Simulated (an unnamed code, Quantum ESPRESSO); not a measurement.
# Complex bands of CaF2, fluorite type, lattice constant set to 5.201 Å, part 2 of 3

How good a tunnel barrier is CaF2, fluorite type, lattice constant set to 5.201 Å?

Quantum ESPRESSO 7.5; plane-wave DFT, LDA, GBRV ultrasoft pseudopotentials; cross-check by the unnamed code with PAW datasets.

So far. Step 2 (SCF with pw.x): The run needed 10 iterations to bring the estimated error under 1e-09 Ry.

## (3) Complex band structure

Level of this step: complex band structure by pwcond; plane-wave DFT, LDA, GBRV ultrasoft pseudopotentials (Quantum ESPRESSO).

ikind = 0 solves one period of the crystal for all kz, real and complex, at each energy and k across. ewind and epsproj trim the two-dimensional plane-wave basis; nz1 sets the subslabs.

The input, cbs.in:

```
&inputcond
  outdir = './out'
  prefixl = 'scf'
  band_file = 'cbs'
  ikind = 0
  ewind = 4.0
  epsproj = 1e-05
  nz1 = 7
  energy0 = 9.9
  denergy = -0.3
/
4
  0.00000000 0.00000000 1.00000000
  0.50000000 0.00000000 1.00000000
  0.50000000 0.50000000 1.00000000
  0.25000000 0.00000000 1.00000000
41
```

Launch:

```
OMP_NUM_THREADS=1 mpirun -n 2 pwcond.x -in cbs.in > cbs.out
```

Log:

```text
[banner, memory and clock lines left out]
Program PWCOND v.7.5 starts

          URL

     ./out/scf.save/

     IMPORTANT: XC functional enforced from input :
     Exchange-correlation= PZ
                           (   1   1   0   0   0   0   0)
     Any further DFT definition will be discarded
     Please, verify this is what you really want

     Check: negative core charge=   -0.000001
     Reading collected, re-writing distributed wavefunctions

===== INPUT FILE containing the left lead =====

     GEOMETRY:

     lattice parameter (alat)  =       6.9498  a.u.
     the volume                =     474.7087 (a.u.)^3
     the cross section         =      48.2994 (a.u.)^2
     l of the unit cell        =       1.4142 (alat)
     number of atoms/cell      =            6
     number of atomic types    =            2

     crystal axes: (cart. coord. in units of alat)
               a(1) = (  1.0000  0.0000  0.0000 )
               a(2) = (  0.0000  1.0000  0.0000 )
               a(3) = (  0.0000  0.0000  1.4142 )

   Cartesian axes

     site n.     atom                  positions (alat units)
          1        Ca     tau(  1)=(  0.0000  0.0000  1.4142  )
          2        F      tau(  2)=(  0.5000  0.0000  0.3536  )
          3        F      tau(  3)=(  0.0000  0.5000  0.3536  )
          4        Ca     tau(  4)=(  0.5000  0.5000  0.7071  )
          5        F      tau(  5)=(  0.5000  0.0000  1.0607  )
          6        F      tau(  6)=(  0.0000  0.5000  1.0607  )

     nr1s                      =           27
     nr2s                      =           27
     nr3s                      =           40
     nr1sx                     =           27
     nr2sx                     =           27
     nr3sx                     =           40
     nr1                       =           32
     nr2                       =           32
     nr3                       =           45
     nr1x                      =           32
     nr2x                      =           32
     nr3x                      =           45

 _______________________________
  Radii of nonlocal spheres:

     type       ibeta     ang. mom.          radius (alat units)
       Ca         1         0                    0.2895
       Ca         2         0                    0.2895
       Ca         3         1                    0.2895
       Ca         4         1                    0.2895
       Ca         5         2                    0.2895
       Ca         6         2                    0.2895
       F          1         0                    0.2032
       F          2         0                    0.2032
       F          3         1                    0.2032
       F          4         1                    0.2032
----- General information -----

----- Complex band structure calculation -----

     nrx                       =           27
     nry                       =           27
     nz1                       =            7

     energy0               =         9.9E+00
     denergy               =        -3.0E-01
     nenergy               =         41
     ecut2d                =         4.0E+01
     ewind                 =         4.0E+00
     epsproj               =         1.0E-05

     number of k_|| points=    4
                       cryst. coord.
        k(    1) = (   0.0000000   0.0000000), wk =   0.2500000
        k(    2) = (   0.5000000   0.0000000), wk =   0.2500000
        k(    3) = (   0.5000000   0.5000000), wk =   0.2500000
        k(    4) = (   0.2500000   0.0000000), wk =   0.2500000
----- Information about left lead -----

     nocros                   =           18
     noins                    =           50
     norb                     =           86
     norbf                    =           86
     nrz                      =           40

      iorb      type   ibeta   ang. mom.   m       position (alat)
        1        1       1        0        1   taunew(   1)=(  0.0000  0.0000  0.0000)
        2        1       2        0        1   taunew(   2)=(  0.0000  0.0000  0.0000)
        3        1       3        1        1   taunew(   3)=(  0.0000  0.0000  0.0000)
        4        1       3        1        2   taunew(   4)=(  0.0000  0.0000  0.0000)
        5        1       3        1        3   taunew(   5)=(  0.0000  0.0000  0.0000)
        6        1       4        1        1   taunew(   6)=(  0.0000  0.0000  0.0000)
        7        1       4        1        2   taunew(   7)=(  0.0000  0.0000  0.0000)
        8        1       4        1        3   taunew(   8)=(  0.0000  0.0000  0.0000)
        9        1       5        2        1   taunew(   9)=(  0.0000  0.0000  0.0000)
       10        1       5        2        2   taunew(  10)=(  0.0000  0.0000  0.0000)
       11        1       5        2        3   taunew(  11)=(  0.0000  0.0000  0.0000)
       12        1       5        2        4   taunew(  12)=(  0.0000  0.0000  0.0000)
       13        1       5        2        5   taunew(  13)=(  0.0000  0.0000  0.0000)
       14        1       6        2        1   taunew(  14)=(  0.0000  0.0000  0.0000)
       15        1       6        2        2   taunew(  15)=(  0.0000  0.0000  0.0000)
       16        1       6        2        3   taunew(  16)=(  0.0000  0.0000  0.0000)
       17        1       6        2        4   taunew(  17)=(  0.0000  0.0000  0.0000)
       18        1       6        2        5   taunew(  18)=(  0.0000  0.0000  0.0000)
       19        2       1        0        1   taunew(  19)=(  0.5000  0.0000  0.3536)
       20        2       2        0        1   taunew(  20)=(  0.5000  0.0000  0.3536)
       21        2       3        1        1   taunew(  21)=(  0.5000  0.0000  0.3536)
       22        2       3        1        2   taunew(  22)=(  0.5000  0.0000  0.3536)
       23        2       3        1        3   taunew(  23)=(  0.5000  0.0000  0.3536)
       24        2       4        1        1   taunew(  24)=(  0.5000  0.0000  0.3536)
       25        2       4        1        2   taunew(  25)=(  0.5000  0.0000  0.3536)
       26        2       4        1        3   taunew(  26)=(  0.5000  0.0000  0.3536)
       27        2       1        0        1   taunew(  27)=(  0.0000  0.5000  0.3536)
       28        2       2        0        1   taunew(  28)=(  0.0000  0.5000  0.3536)
       29        2       3        1        1   taunew(  29)=(  0.0000  0.5000  0.3536)
       30        2       3        1        2   taunew(  30)=(  0.0000  0.5000  0.3536)
       31        2       3        1        3   taunew(  31)=(  0.0000  0.5000  0.3536)
       32        2       4        1        1   taunew(  32)=(  0.0000  0.5000  0.3536)
       33        2       4        1        2   taunew(  33)=(  0.0000  0.5000  0.3536)
       34        2       4        1        3   taunew(  34)=(  0.0000  0.5000  0.3536)
       35        1       1        0        1   taunew(  35)=(  0.5000  0.5000  0.7071)
       36        1       2        0        1   taunew(  36)=(  0.5000  0.5000  0.7071)
       37        1       3        1        1   taunew(  37)=(  0.5000  0.5000  0.7071)
       38        1       3        1        2   taunew(  38)=(  0.5000  0.5000  0.7071)
       39        1       3        1        3   taunew(  39)=(  0.5000  0.5000  0.7071)
       40        1       4        1        1   taunew(  40)=(  0.5000  0.5000  0.7071)
       41        1       4        1        2   taunew(  41)=(  0.5000  0.5000  0.7071)
       42        1       4        1        3   taunew(  42)=(  0.5000  0.5000  0.7071)
       43        1       5        2        1   taunew(  43)=(  0.5000  0.5000  0.7071)
       44        1       5        2        2   taunew(  44)=(  0.5000  0.5000  0.7071)
       45        1       5        2        3   taunew(  45)=(  0.5000  0.5000  0.7071)
       46        1       5        2        4   taunew(  46)=(  0.5000  0.5000  0.7071)
       47        1       5        2        5   taunew(  47)=(  0.5000  0.5000  0.7071)
       48        1       6        2        1   taunew(  48)=(  0.5000  0.5000  0.7071)
       49        1       6        2        2   taunew(  49)=(  0.5000  0.5000  0.7071)
       50        1       6        2        3   taunew(  50)=(  0.5000  0.5000  0.7071)
       51        1       6        2        4   taunew(  51)=(  0.5000  0.5000  0.7071)
       52        1       6        2        5   taunew(  52)=(  0.5000  0.5000  0.7071)
       53        2       1        0        1   taunew(  53)=(  0.5000  0.0000  1.0607)
       54        2       2        0        1   taunew(  54)=(  0.5000  0.0000  1.0607)
       55        2       3        1        1   taunew(  55)=(  0.5000  0.0000  1.0607)
       56        2       3        1        2   taunew(  56)=(  0.5000  0.0000  1.0607)
       57        2       3        1        3   taunew(  57)=(  0.5000  0.0000  1.0607)
       58        2       4        1        1   taunew(  58)=(  0.5000  0.0000  1.0607)
       59        2       4        1        2   taunew(  59)=(  0.5000  0.0000  1.0607)
       60        2       4        1        3   taunew(  60)=(  0.5000  0.0000  1.0607)
       61        2       1        0        1   taunew(  61)=(  0.0000  0.5000  1.0607)
       62        2       2        0        1   taunew(  62)=(  0.0000  0.5000  1.0607)
       63        2       3        1        1   taunew(  63)=(  0.0000  0.5000  1.0607)
       64        2       3        1        2   taunew(  64)=(  0.0000  0.5000  1.0607)
       65        2       3        1        3   taunew(  65)=(  0.0000  0.5000  1.0607)
       66        2       4        1        1   taunew(  66)=(  0.0000  0.5000  1.0607)
       67        2       4        1        2   taunew(  67)=(  0.0000  0.5000  1.0607)
       68        2       4        1        3   taunew(  68)=(  0.0000  0.5000  1.0607)
       69        1       1        0        1   taunew(  69)=(  0.0000  0.0000  1.4142)
       70        1       2        0        1   taunew(  70)=(  0.0000  0.0000  1.4142)
       71        1       3        1        1   taunew(  71)=(  0.0000  0.0000  1.4142)
       72        1       3        1        2   taunew(  72)=(  0.0000  0.0000  1.4142)
       73        1       3        1        3   taunew(  73)=(  0.0000  0.0000  1.4142)
       74        1       4        1        1   taunew(  74)=(  0.0000  0.0000  1.4142)
       75        1       4        1        2   taunew(  75)=(  0.0000  0.0000  1.4142)
       76        1       4        1        3   taunew(  76)=(  0.0000  0.0000  1.4142)
       77        1       5        2        1   taunew(  77)=(  0.0000  0.0000  1.4142)
       78        1       5        2        2   taunew(  78)=(  0.0000  0.0000  1.4142)
       79        1       5        2        3   taunew(  79)=(  0.0000  0.0000  1.4142)
       80        1       5        2        4   taunew(  80)=(  0.0000  0.0000  1.4142)
       81        1       5        2        5   taunew(  81)=(  0.0000  0.0000  1.4142)
       82        1       6        2        1   taunew(  82)=(  0.0000  0.0000  1.4142)
       83        1       6        2        2   taunew(  83)=(  0.0000  0.0000  1.4142)
       84        1       6        2        3   taunew(  84)=(  0.0000  0.0000  1.4142)
       85        1       6        2        4   taunew(  85)=(  0.0000  0.0000  1.4142)
       86        1       6        2        5   taunew(  86)=(  0.0000  0.0000  1.4142)
 ngper, shell number =          145          23
 ngper, n2d =          145         112
---  E-Ef =    9.9000000  k =    0.0000000   0.0000000
---  ie =          1  ik =          1
 Nchannels of the left tip =            2
 Right moving states:
   k1(2pi/a)   k2(2pi/a)   E-Ef (eV)
   0.3712763  -0.0000000   9.9000000
   0.4541667   0.0000000   9.9000000
 Left moving states:
   k1(2pi/a)   k2(2pi/a)   E-Ef (eV)
  -0.3712763  -0.0000000   9.9000000
  -0.4541667   0.0000000   9.9000000

---  E-Ef =    9.6000000  k =    0.0000000   0.0000000
---  ie =          2  ik =          1
 Nchannels of the left tip =            2
 Right moving states:
   k1(2pi/a)   k2(2pi/a)   E-Ef (eV)
   0.1078861  -0.0000000   9.6000000
   0.3794903  -0.0000000   9.6000000
 Left moving states:
   k1(2pi/a)   k2(2pi/a)   E-Ef (eV)
  -0.1078861  -0.0000000   9.6000000
  -0.3794903   0.0000000   9.6000000
[... further energies and points left out ...]
---  E-Ef =   -1.8000000  k =    0.2500000   0.0000000
---  ie =         40  ik =          4
 Nchannels of the left tip =            3
 Right moving states:
   k1(2pi/a)   k2(2pi/a)   E-Ef (eV)
  -0.1431905   0.0000000  -1.8000000
   0.3735619   0.0000000  -1.8000000
   0.4821507   0.0000000  -1.8000000
 Left moving states:
   k1(2pi/a)   k2(2pi/a)   E-Ef (eV)
   0.1431905   0.0000000  -1.8000000
  -0.3735619   0.0000000  -1.8000000
  -0.4821507  -0.0000000  -1.8000000

---  E-Ef =   -2.1000000  k =    0.2500000   0.0000000
---  ie =         41  ik =          4
 Nchannels of the left tip =            2
 Right moving states:
   k1(2pi/a)   k2(2pi/a)   E-Ef (eV)
   0.2032063  -0.0000000  -2.1000000
  -0.4061650  -0.0000000  -2.1000000
 Left moving states:
   k1(2pi/a)   k2(2pi/a)   E-Ef (eV)
  -0.2032063  -0.0000000  -2.1000000
   0.4061650   0.0000000  -2.1000000

Note: The following floating-point exceptions are signalling: IEEE_UNDERFLOW_FLAG
Note: The following floating-point exceptions are signalling: IEEE_UNDERFLOW_FLAG
```

Numbers from this step:

- peak of the smallest κ at the zone centre: 0.521 Å⁻¹
- energy of the peak at the zone centre: 3.9 eV
- peak of the smallest κ at (1/2, 0): 0.715 Å⁻¹
- peak of the smallest κ at (1/4, 0): 0.615 Å⁻¹

K across = (0, 0) in the cell's reciprocal vectors; values within 0.0025 1/Å of each other count once, columns are sorted by size at each energy, a dash where no further value was kept. The Im kz of the slowest decaying states by energy, zero at the highest filled level of the SCF mesh:

```tsv
energy (eV)	decay 1 (Å⁻¹)	decay 2 (Å⁻¹)	decay 3 (Å⁻¹)
-2.10	0.975	1.34	1.39
-0.90	0.392	0.788	1.29
0.00	0.198	0.546	1.25
0.90	0.37	0.373	0.843
2.10	0.475	0.512	0.997
3.00	0.51	0.569	1.06
3.90	0.521	0.602	0.993
5.10	0.498	0.619	0.878
6.00	0.444	0.614	0.769
6.90	0.34	0.593	0.624
8.10	0.228	0.532	0.668
9.00	0.043	0.446	0.546
```

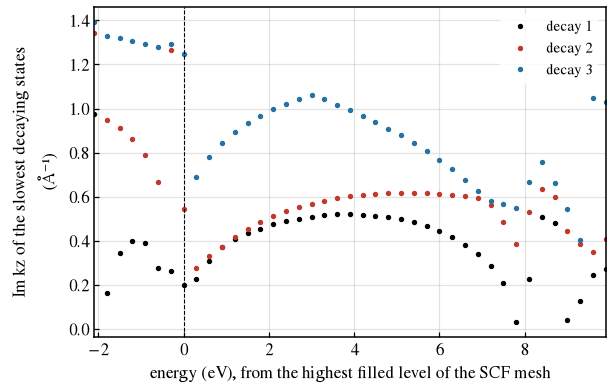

Im kz of the slowest decaying states against energy.

K across = (0, 0) in the cell's reciprocal vectors. The Re kz of states that move upwards by energy, zero at the highest filled level of the SCF mesh:

```tsv
energy (eV)	channel 1 (Å⁻¹)	channel 2 (Å⁻¹)	channel 3 (Å⁻¹)	channel 4 (Å⁻¹)
-2.10	-0.364	-0.364	0.400	0.574
0.00	-0.0156	-	-	-
2.10	-	-	-	-
3.90	-	-	-	-
6.00	-	-	-	-
8.10	0.211	-	-	-
```

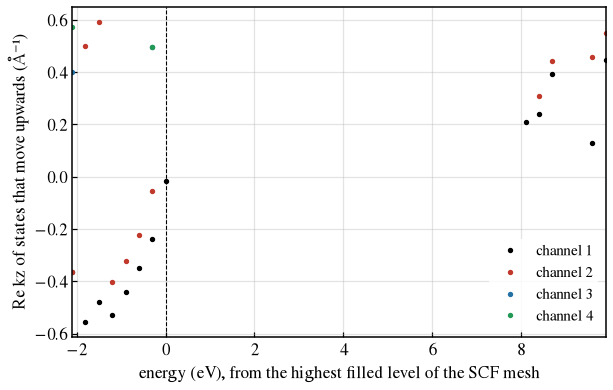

Re kz of states that move upwards, plotted against energy.

K across = (1/2, 0) in the cell's reciprocal vectors; values within 0.0025 1/Å of each other count once, columns are sorted by size at each energy, a dash where no further value was kept. Im kz of the slowest decaying states against energy, zero at the highest filled level of the SCF mesh:

```tsv
energy (eV)	decay 1 (Å⁻¹)	decay 2 (Å⁻¹)	decay 3 (Å⁻¹)
-2.10	0.316	0.413	-
-1.50	0.01	0.095	0.145
-0.60	0.422	0.535	-
0.00	0.242	0.639	0.736
0.60	0.425	0.758	0.855
1.50	0.558	0.868	0.962
2.10	0.613	0.917	1.00
2.70	0.653	0.953	1.03
3.60	0.692	0.99	1.03
4.20	0.708	1.00	1.01
5.10	0.715	0.968	1.01
5.70	0.708	0.928	1.01
6.30	0.685	0.888	1.01
7.20	0.606	0.84	0.982
7.80	0.516	0.82	0.954
8.40	0.381	0.808	0.909
9.30	0.768	0.818	0.948
9.90	0.046	0.677	0.878
```

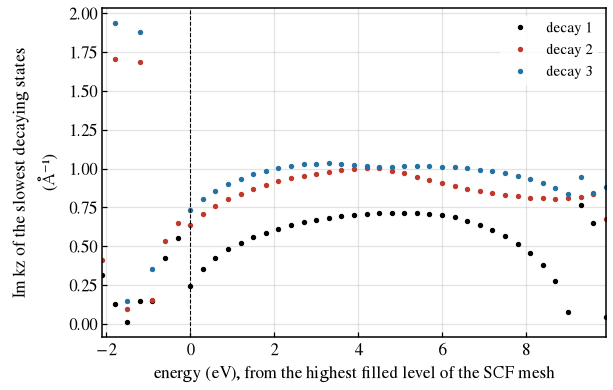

Im kz of the slowest decaying states, plotted against energy.

K across = (1/2, 1/2) in the cell's reciprocal vectors; values within 0.0025 1/Å of each other count once, columns are sorted by size at each energy, a dash where no further value was kept. Table of Im kz of the slowest decaying states by energy, zero at the highest filled level of the SCF mesh:

```tsv
energy (eV)	decay 1 (Å⁻¹)	decay 2 (Å⁻¹)	decay 3 (Å⁻¹)
-2.10	0.33	1.21	1.85
-1.50	0.354	0.357	1.03
-0.60	0.449	0.453	0.602
0.00	0.026	0.389	0.694
0.60	0.548	0.759	0.764
1.50	0.681	0.827	1.01
2.10	0.739	0.857	1.09
2.70	0.784	0.877	1.15
3.60	0.834	0.888	1.20
4.20	0.859	0.882	1.22
5.10	0.848	0.888	1.23
5.70	0.805	0.902	1.23
6.30	0.741	0.915	1.23
7.20	0.59	0.929	1.19
7.80	0.415	0.937	1.16
8.40	0.945	1.09	1.13
9.30	0.304	0.94	0.954
9.90	0.276	0.667	0.911
```

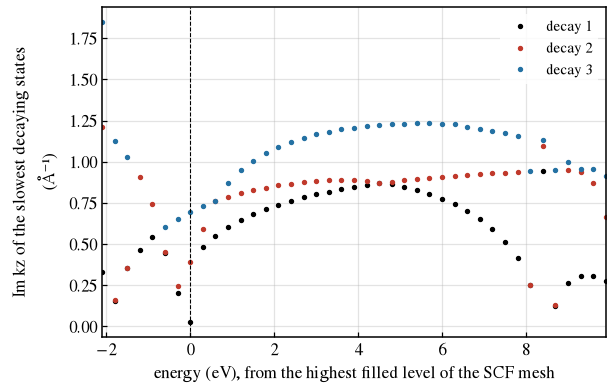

Im kz of the slowest decaying states, plotted against energy.

K across = (1/4, 0) in the cell's reciprocal vectors; values within 0.0025 1/Å of each other count once, columns are sorted by size at each energy, a dash where no further value was kept. Table of Im kz of the slowest decaying states by energy, zero at the highest filled level of the SCF mesh:

```tsv
energy (eV)	decay 1 (Å⁻¹)	decay 2 (Å⁻¹)	decay 3 (Å⁻¹)
-2.10	0.138	0.683	0.702
-1.50	0.246	0.655	0.674
-0.60	0.946	1.46	1.96
0.00	0.159	0.215	0.611
0.60	0.361	0.369	0.767
1.50	0.486	0.497	0.896
2.10	0.534	0.552	0.952
2.70	0.569	0.591	0.993
3.60	0.601	0.629	1.04
4.20	0.612	0.644	1.06
5.10	0.614	0.65	1.01
5.70	0.604	0.645	0.943
6.30	0.583	0.629	0.872
7.20	0.517	0.571	0.767
7.80	0.434	0.475	0.701
8.40	0.233	0.288	0.628
9.30	0.508	0.512	0.533
9.90	0.331	0.394	1.03
```

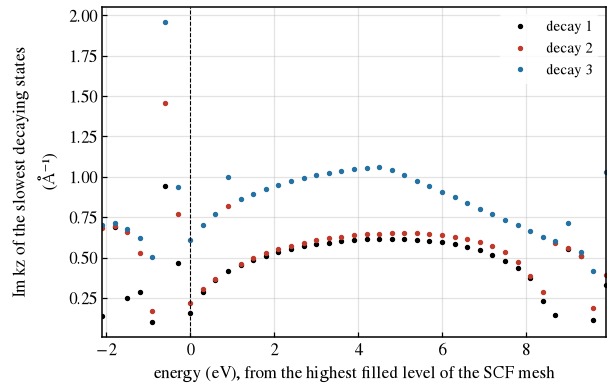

Im kz of the slowest decaying states, plotted against energy.

[end of part 2 of 3]

[Logs are printed without paths, hosts, clocks, repeated set-up lines and the standing remarks that a program may print on its own settings, such as how far it seeks lower states.]

[Hosts, paths, dates, database ids (printed as entryN), source tags and the programs' standing remarks are cut or masked in the printed files.]

[Maps of the electrostatic potential energy from the unnamed code leave out the sawtooth potential of an applied field or a dipole correction, so their vacuum need not be flat; planar profiles and work functions include it.]
